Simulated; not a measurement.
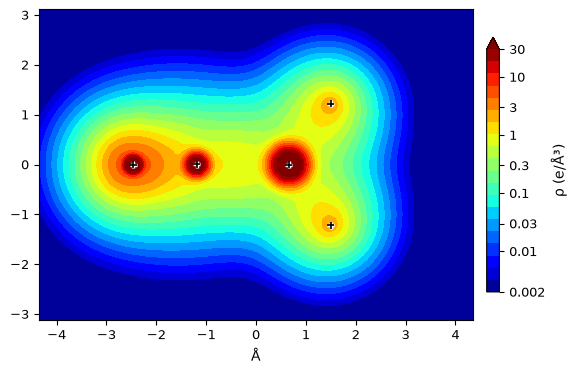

The electron density on a plane through atoms (crosses mark nuclei in the plane).

The calculation used an electronic-structure code, RKS PBE0-D4/def2-TZVPP.

Candidates:
A. AlBrH2···CH4
B. CH7OSi···NH4
C. BH2NSi

**Which candidate gave the map?**

Candidate C: BH2NSi on the molecular plane, which holds B, Si, N and H. B–N (1.27 Å): the density is about 2.6 e/Å³ at the midpoint. Si–B (1.85 Å): ρ is about 0.92 e/Å³ halfway.

Run times: 3 timed runs behind this (PBE0-D4/def2-TZVPP) needed 1 to 2.2 s of wall time each, on 2 to 8 threads of Arm Neoverse V1 or Arm Neoverse V2. Shared hosts; development build.
